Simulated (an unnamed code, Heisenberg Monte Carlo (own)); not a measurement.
**1 ML Ni on Au(001), 2 substrate layers: checking a spin model with pencil and paper**

The couplings of 1 ML Ni on Au(001), 2 substrate layers come from one DFT run. What ordering temperature do they give in mean field, and can the program's values be reproduced by hand?

Main program and level: unnamed code; PBE; plane-wave spin-polarised DFT, collinear, PAW, exchange couplings from one run's states; PAW set soft_1.

In doubt: couplings from runs with rigid moments are approximate, which bears on exchange couplings and what follows from them.

**1. Set-up**

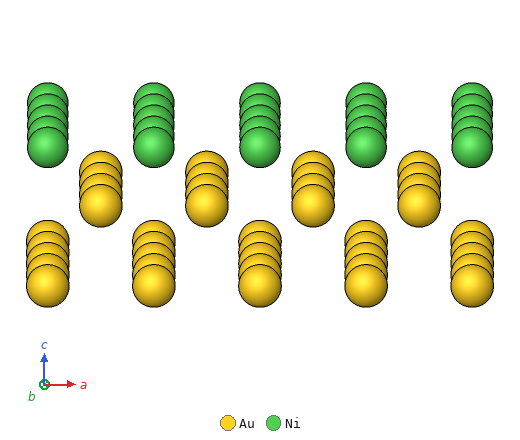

The cell as given, nearly edge on (gold yellow, nickel green). 4×4×1 cells are drawn. Some periodic images of atoms are drawn too.

The cell holds 3 atoms: 2 Au and 1 Ni. Its edges and angles: a = 2.878 Å, b = 2.878 Å, c = 17.777 Å, α = 90.0°, β = 90.0°, γ = 90.0°. pseudomorphic film on a typed substrate lattice, hard-sphere layer spacings, unrelaxed, 14 A of vacuum. Vacuum lies along c.

**2. Given**

input.yaml

```yaml
crystal:
  lattice:
    - [2.877925, 0.0, 0.0]
    - [0.0, 2.877925, 0.0]
    - [0.0, 0.0, 17.777301]
  atoms:
    - { symbol: Au, position: [0.0, 0.0, 0.393761] }
    - { symbol: Au, position: [0.5, 0.5, 0.508232] }
    - { symbol: Ni, position: [0.0, 0.0, 0.606239], spin: 0.7 }
magnetization:
  spin_polarized: true
kpoints:
  mp_grid: { grid: [16, 16, 1] }
  band_path:
    path: [[0.0, 0.0, 0.0], [0.0, 0.5, 0.0], [0.5, 0.5, 0.0], [0.0, 0.0, 0.0]]
    npoints: 11
hamiltonian:
  xc: pbe
  pseudopotentials: { kind: paw, paw: { folder: soft_1 } }
scf:
  occupations: { method: fermi_dirac, width: 0.1 }
  lower_state_search: "off"
output:
  write_bands: true
  eigenstates:
    nscf_kmesh: { grid: [24, 24, 1] }
    top_band: c56
    exchange_couplings: { magnetic: [{ species: Ni }] }
checkpoint:
  read: ground.run
```

The run is started by

```console
$ dft run input.yaml --threads 4 --pin off --max-ram 8192MiB --backend cpu --events-out ev --progress --plain --runs-dir out
```

Numbers of over 12 decimals in the logs are rounded to 6 here.

The log of the run:

```text
[...]
k-point 0 ↑: bands = [... 24 lower, 0.8366, 1.5836, 1.9280, 1.9280, 1.9419, 2.2794, 4.6563, 7.2727, ... 3 higher]
  k-point 1 ↑: bands = [... 24 lower, 0.8339, 1.5990, 1.8626, 1.9210, 1.9471, 2.4181, 4.8242, 7.3411, ... 3 higher]
  k-point 2 ↑: bands = [... 24 lower, 0.9004, 1.6086, 1.7321, 1.8945, 1.9663, 2.7660, 5.2687, 7.5457, ... 3 higher]
  k-point 44 ↓: bands = [... 24 lower, 2.1322, 2.6007, 2.9533, 5.3346, 5.3346, 8.2555, 8.4850, 8.8657, ... 3 higher]
[key lines of the parts left out:]
SCF converged after 3 iterations
Magnetization: 0.6838 μB (28.3419 up, 27.6581 down)
Free energy (F): -32140.320808 eV
Fermi energy:    2.713275 eV
```

It took 5.5 min on 4 threads of Arm Neoverse V2, shared host; peak memory 2.2 GiB.

This run about the ferromagnetic state, at constrained moments, gave the couplings below. The convention is E = −Σ J_ij e_i·e_j over ordered pairs of unit vectors, so every pair counts twice and J > 0 favours parallel moments. The Ni atoms that carry the moments see the same couplings, so one of them stands for all; s is +1 for neighbours whose moment is parallel in this state and −1 for opposed ones.

| distance (Å) | neighbours z | s | J (meV) |
| --- | --- | --- | --- |
| 2.88 | 4 | +1 | 5.55 |
| 4.07 | 4 | +1 | -0.0518 |

Shells beyond 4.07 Å are left out: from this cut on the running sum stays, over the next shells, within 2.5 % of the sum out to 8.1 Å, so closeness to the program's value is partly built in; the exercise shows the formula.

**3. The molecular field**

Replace the neighbours of one spin by their thermal mean, ⟨e_j⟩ = s_j m ẑ. Since each pair enters the energy twice, the spin feels E = −h e_z with h = 2 J₀ m and J₀ = Σ z s J. A classical unit vector in this field has m = L(h/k_BT), and the Langevin function starts as L(x) ≈ x/3. A solution with m ≠ 0 first appears where 2 J₀/(3 k_BT) = 1.

| distance (Å) | z × s × J | term (meV) | running J₀ (meV) | 2 J₀/3k_B (K) |
| --- | --- | --- | --- | --- |
| 2.88 | 4 × (+1) × (5.55) | 22.2 | 22.2 | 172 |
| 4.07 | 4 × (+1) × (-0.0518) | -0.207 | 22.0 | 170 |

With k_B = 0.08617 meV/K: T = 2 × 21.99 / (3 × 0.08617) = 170 K. The program, summing all shells, gives 168 K.

**4. A magnon energy**

A small precession e_i ∝ exp(iq·R_i) about the ferromagnet obeys ħω(q) = (2g/μ)[J(0) − J(q)], without damping, with g = 2, μ = 0.6894 the moment in Bohr magnetons that a rotation carries, and J(q) = Σ J cos(q·R). At the point M, q = (0.500, 0.500, 0.000) in fractions of the reciprocal vectors:

| distance (Å) | z | Σ cos(q·R) | (z − Σ cos) × J (meV) |
| --- | --- | --- | --- |
| 2.88 | 4 | -4.00 | 44.4 |
| 4.07 | 4 | 4.00 | 0 |

The sum is 44.4 meV, so ħω = 4 × 44.4 / 0.6894 = 258 meV. The program's branch has 254 meV there.

**5. A check against total energies**

The energy of a collinear order is −Σ z s J a spin, with the signs s of that order. Summed by program over every pair out to 8.1 Å, against the free energies of self-consistent runs at a smearing of 0.1 eV (meV a magnetic atom, above «ferro +»; q in fractions of the reciprocal vectors of the smallest cell):

| typed order | from the couplings | self-consistent | largest moment (μB) |
| --- | --- | --- | --- |
| antiferro q=(0,1/2,0) +− | 21.6 | 19.9 | 0.61 |
| antiferro q=(1/2,1/2,0) +− | 44.0 | 33.2 | 0.22 |

**6. Summary of results**

* J₀ from the table: 22.0 meV
* mean-field temperature by hand: 170 K
* mean-field temperature of the program: 168 K
* magnon at M, by hand and by the program: 258 and 254 meV

The table gives J₀ = 22.0 meV and a mean-field temperature of 170 K, 1.3 % from the program's value. Summed by distance, the neighbours at 2.88 Å support the order most, with 22.2 meV. The couplings miss the energies of the other orders by up to 32 %; leaving out the last 1 Å of pairs moves the sums by under 0.01 meV.

**Limits.** Isotropic couplings in fewer than three dimensions give no order above 0 K, so the mean-field number is a scale of the couplings and no transition. Couplings at another state differ pair by pair by 16 % of their summed size (both at constrained moments), so a Heisenberg model is only rough here. In sibling runs with other settings (the kind of rotation; 1 of 1 at rigid moments) this order has 156 K in mean field. This exercise is set only for crystals whose listed pairs give the program's mean-field value within 4 %, so that agreement is no test of the method. Temperatures are for classical spins of fixed length. The program's own search for lower states was off in the run that this rests on.

[Logs and program files are shortened in this print: banners, set-up blocks, solver, clock and traceback lines can be left out without a mark of their own.]

[Logs are printed without paths, hosts, clocks, repeated set-up lines and the standing remarks that a program may print on its own settings, such as how far it seeks lower states.]

[Hosts, paths, dates, database ids (printed as entryN), source tags and the programs' standing remarks are cut or masked in the printed files.]

[Where a cell is said to come from a database of computed structures, the database is the Materials Project.]
